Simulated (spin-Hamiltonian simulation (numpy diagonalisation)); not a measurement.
# Muonium with an anisotropic coupling

Computed from the exact levels of a muon and an electron spin that couple to one another. The muon's hyperfine coupling is 70.4 MHz along its axis and −31.6 MHz across it; the field makes 54.7° with the axis. In the right-hand plot larger points have a larger amplitude, and those under 0.02 are left out.

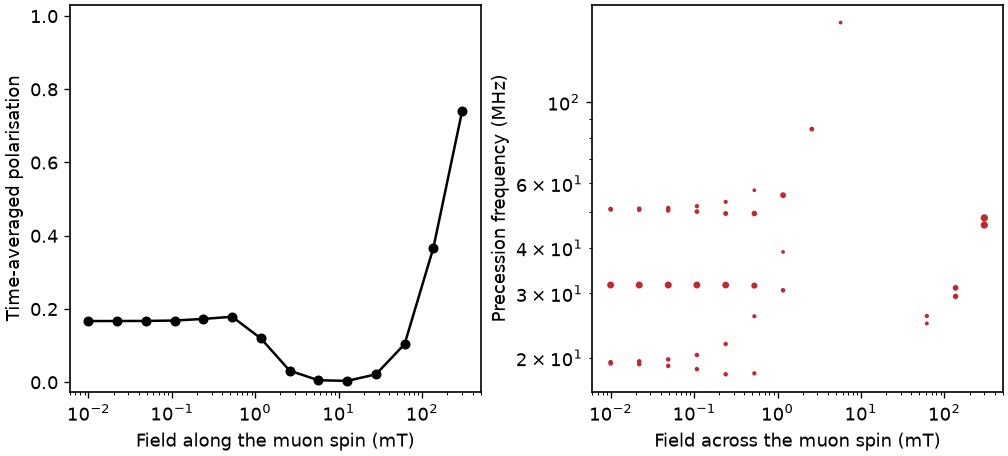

At the lowest field the muon keeps 17 % of its polarisation on average; at 300 mT along its spin it keeps 74 %.
